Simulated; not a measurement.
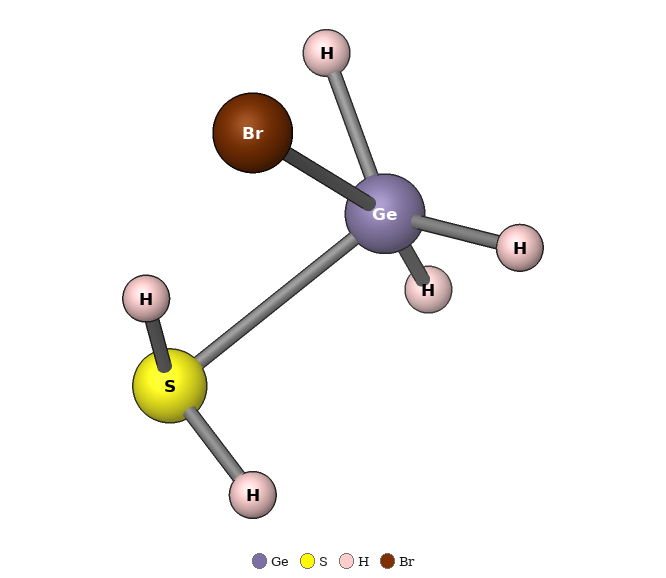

Geometry: start. Method: RKS PBE0-D4/def2-SVP.

**Give the dipole moment at this level.**

4.65 D.

Time and hardware: the PBE0-D4/def2-SVP run behind this (8 atoms in its input) took 62 s (wall time) on 4 threads of Arm Neoverse V1. The host was shared, so the time is rough. The program was a development build.
